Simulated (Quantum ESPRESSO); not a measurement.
# Band gap under strain: 1T-PdTe₂ monolayer

Runs of 1T-PdTe₂ monolayer, by PBE in Quantum ESPRESSO; each point is a run of its own. Spin–orbit coupling is left out.

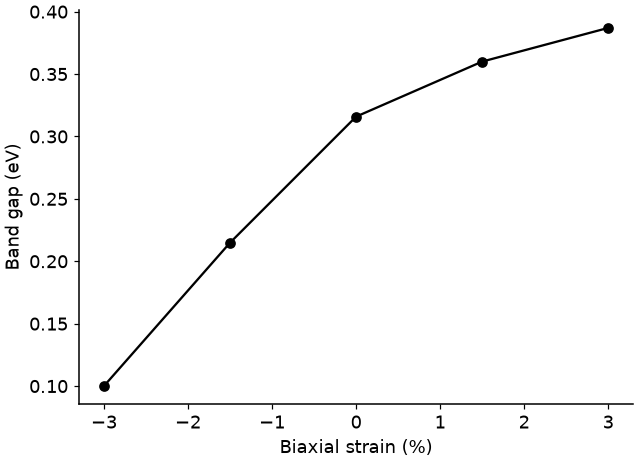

The gap is 0.32 eV in the starting cell, from which the strain counts, 0.10 eV at −3 % and 0.39 eV at +3 %. The gaps are taken between the mesh's k-points, so a finer mesh can make them a little smaller.

| Biaxial strain (%) | Band gap (eV) |
| --- | --- |
| −3 | 0.100 |
| −1.5 | 0.215 |
| 0 | 0.316 |
| 1.5 | 0.360 |
| 3 | 0.387 |

Unless a measurement is named, the values are calculated.

Measured cost: 3.5 min on 4 MPI ranks of Arm Neoverse V2, shared host (Quantum ESPRESSO, whole script of 5 runs, PBE, Te2Pd, k-mesh 12×12×1, cutoff 45 Ry).

[This study's Quantum ESPRESSO runs used version 7.5.]
